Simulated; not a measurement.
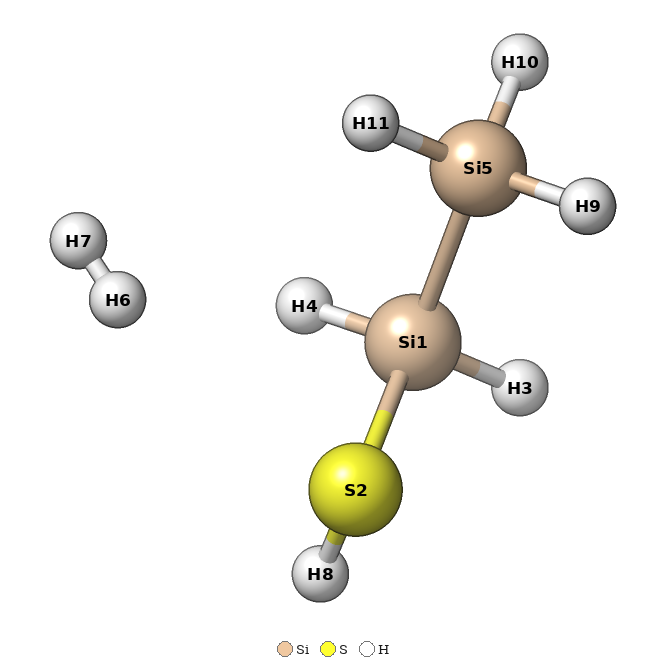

Numbered structure. The computed structure is the end point of a PBE0-D4/def2-TZVP optimisation. No frequency run is at hand to confirm it as a minimum.

List the bonds and their lengths.

| bond | length (Å) |
| --- | --- |
| Si1–S2 | 2.145 |
| Si1–H3 | 1.488 |
| Si1–H4 | 1.488 |
| Si1–Si5 | 2.338 |
| S2–H8 | 1.344 |
| Si5–H9 | 1.486 |
| Si5–H10 | 1.487 |
| Si5–H11 | 1.486 |
| H6–H7 | 0.747 |

Run time: a run of the PBE0-D4/def2-TZVP calculation behind this (11 atoms in its input) needed 37 s on 4 threads of Arm Neoverse V2. The host was shared with other jobs. The program was a development build.
